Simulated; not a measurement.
A series of calculations on C2H5BOS

## 1. Relaxation

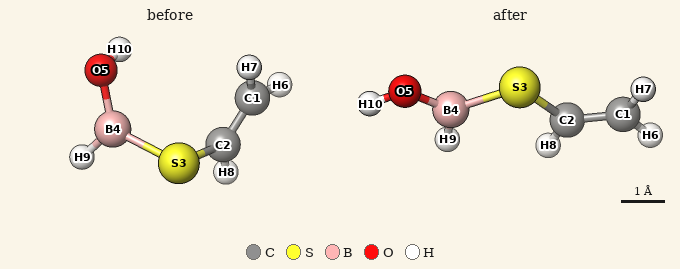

The structure of C2H5BOS before (left) and after (right) a relaxation, at one scale.

A ball-and-stick model, seen at a tilt.

The run was meant to prepare an end point of a later path (torsion) calculation, from a guessed geometry; whether the relaxed structure still is that end point isn't judged here.

The calculation used an electronic-structure code, RHF/def2-SVP.

Input file:
```yaml
crystal:
  periodic: [false, false, false]
  atoms:
    - { symbol: C, position_ang: [-0.519, -0.3497, -1.5746] }
    - { symbol: C, position_ang: [-0.5251, -1.0092, -0.4547] }
    - { symbol: S, position_ang: [0.9952, -1.2322, 0.4071] }
    - { symbol: B, position_ang: [0.8126, 0.2807, 1.5151] }
    - { symbol: O, position_ang: [1.2176, 1.5769, 1.0802] }
    - { symbol: H, position_ang: [-1.5092, -0.1637, -2.1123] }
    - { symbol: H, position_ang: [0.3571, 0.1516, -1.9898] }
    - { symbol: H, position_ang: [-1.3872, -1.4429, -0.0673] }
    - { symbol: H, position_ang: [0.1771, 0.1653, 2.5909] }
    - { symbol: H, position_ang: [0.464, 1.9721, 0.6084] }
basis:
  gaussian: { orbitals: def2-SVP }
hamiltonian:
  xc: hf
relax:
  f_tol: 0.015
  max_steps: 40
```

Run as
```bash
dft run input.yaml --threads 1 --pin off --max-ram 2048MiB --backend cpu --events-out ev --progress --plain --runs-dir out
```

> Describe what moved and what it gained.

H10 moves most after the best rigid fit: 2.55 Å. By element the largest moves are H 2.55 Å, S 1.81 Å, O 1.02 Å, C 0.82 Å, B 0.50 Å. Near-neighbour distances that change, for instance: B4–O5 1.426 → 1.342 Å, S3–B4 1.884 → 1.816 Å, C1–H6 1.142 → 1.082 Å, B4–H9 1.255 → 1.200 Å. Bond angles that change, for instance: B4–O5–H10 107.3° → 115.1°, C2–S3–B4 95.9° → 102.8°, C1–C2–S3 118.8° → 123.1°. Among other motions, groups turn about S3–B4 by about 90°, B4–O5 by about 90°, C2–S3 by about 85°. The energy falls by 34.3 kcal/mol in 30 accepted moves (32 points after the start). Largest force component: 2.3 eV/Å at the start, 0.0025 eV/Å at the end. The line search rejected the trial steps at points 16, 23 of the run, counted from 0. The forces were under the threshold at step 29 (counted from 0), but the run went on from there.

Limits of the set-up: Hartree-Fock leaves out electron correlation.

## 2. Relaxation

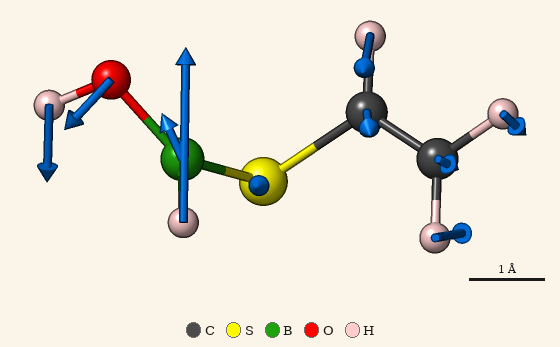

This is a relaxation of C₂H₅BOS. The starting structure is drawn; blue arrows show the displacements, at their true length. The two geometries are superimposed by the best rigid fit.

Style: ball-and-stick. Shown at a tilt.

The run was meant to prepare an end point of a later path (torsion) calculation, from a guessed geometry; whether the relaxed structure still is that end point isn't judged here.

All numbers below come from an electronic-structure code, RHF/def2-SVP. Set-up: no spin polarisation; force threshold 0.015 eV/Å; at most 40 steps.

> Which element moves most?

Hydrogen: up to 2.36 Å, against 0.95 Å for oxygen.

> What did the optimiser do to the structure, and how much energy did it gain?

The largest move after the best rigid fit is that of an H atom, 2.36 Å. Largest moves by element: H 2.36 Å, O 0.95 Å, C 0.74 Å, B 0.68 Å, S 0.68 Å. Some distances before and after: B–O 1.426 → 1.341 Å, B–S 1.884 → 1.824 Å, C–H 1.142 → 1.082 Å, B–H 1.255 → 1.196 Å. Bond angles that change, for instance: B–O–H 107.3° → 117.0°, C–S–B 95.9° → 103.2°, C–C–S 118.8° → 123.1°. Among other motions, groups turn about B–O by about 90°, B–S by about 90°, C–S by about 85°. Over 30 accepted moves (32 points after the start) the energy falls by 142.7 kJ/mol. Largest force component: 2.3 eV/Å at the start, 0.014 eV/Å at the end. The line search rejected the trial steps at points 13, 23 of the run, counted from 0. Cost: 2.1 min on 1 thread of Intel(R) Xeon(R) Processor @ 2.70GHz (shared host), peak memory 0.2 GiB.

Limits of the set-up: Hartree-Fock leaves out electron correlation.

## 3. Path

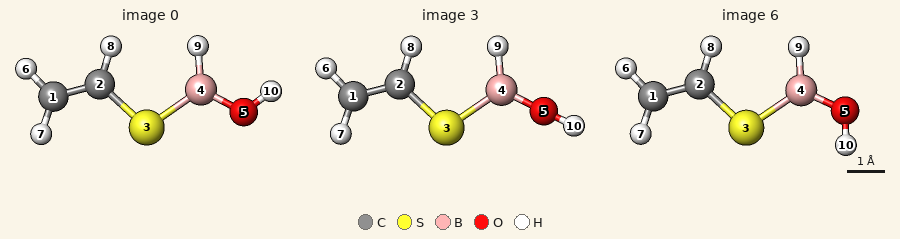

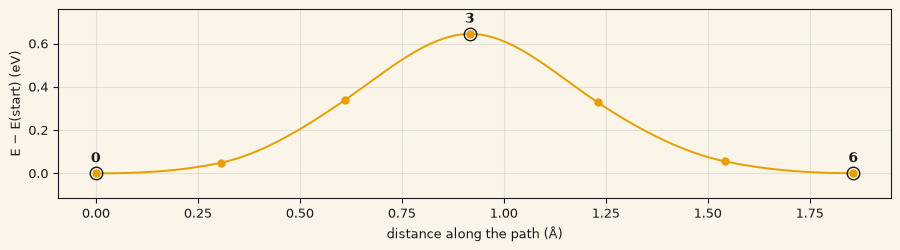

A nudged-elastic-band calculation for C₂H₅BOS. Images are numbered from 0 (start) to 6 (end). Style: ball-and-stick. Shown face on.

The calculation used RHF/def2-SVP.

The input:
```yaml
crystal:
  periodic: [false, false, false]
  atoms:
    - { symbol: C, position_ang: [-0.828195, -1.030054, -1.974152] }
    - { symbol: C, position_ang: [-0.567349, -0.526163, -0.781035] }
    - { symbol: S, position_ang: [0.960944, 0.278656, -0.382597] }
    - { symbol: B, position_ang: [0.720528, 0.76047, 1.351613] }
    - { symbol: O, position_ang: [1.727309, 1.407543, 1.957705] }
    - { symbol: H, position_ang: [-1.776825, -1.513803, -2.168509] }
    - { symbol: H, position_ang: [-0.118564, -0.981314, -2.79093] }
    - { symbol: H, position_ang: [-1.29588, -0.588958, 0.017812] }
    - { symbol: H, position_ang: [-0.306499, 0.500463, 1.915339] }
    - { symbol: H, position_ang: [1.56763, 1.642059, 2.857755] }
basis:
  gaussian: { orbitals: def2-SVP }
hamiltonian:
  xc: hf
neb:
  order_check: false
  images: 5
  f_tol: 0.05
  max_iterations: 60
  initial_path: idpp
  final_atoms:
    - { symbol: C, position_ang: [-0.73737535, -0.98465289, -1.95711674] }
    - { symbol: C, position_ang: [-0.58950619, -0.51881938, -0.72999013] }
    - { symbol: S, position_ang: [0.8769523, 0.31090351, -0.17995463] }
    - { symbol: B, position_ang: [0.49442048, 0.72942314, 1.55414413] }
    - { symbol: O, position_ang: [1.38400101, 1.37951956, 2.31794361] }
    - { symbol: H, position_ang: [-1.65346633, -1.4848135, -2.24374163] }
    - { symbol: H, position_ang: [0.03337672, -0.88715604, -2.71163969] }
    - { symbol: H, position_ang: [-1.37368093, -0.62765865, 0.00853305] }
    - { symbol: H, position_ang: [-0.55991208, 0.42480918, 2.02885071] }
    - { symbol: H, position_ang: [2.20828938, 1.60734408, 1.91597233] }
```

Run as
```bash
dft run input.yaml --threads 1 --pin off --max-ram 2048MiB --backend cpu --events-out ev --progress --plain --runs-dir out
```

Read off the barrier and say what moves.

The motion is an in-plane inversion: the angle B4–O5–H10 opens from 115° to 179° on the way and closes on the other side (117° at the end). No bond forms or breaks between the ends. Bond angles that change up to the highest image, for instance: B4–O5–H10 115.1° → 179.0°. The barrier is about 0.64 eV in both directions, with image 3 at the top; the ends have nearly the same energy. The band converged in 7 iterations. The largest component of the band force went from 1.2 to 0.034 eV/Å. The climbing image converged on the top of the path. Its vibrational analysis gives 2 imaginary modes over 30i cm⁻¹, so it isn't confirmed as a transition state.

Limits of the set-up: Hartree-Fock leaves out electron correlation.
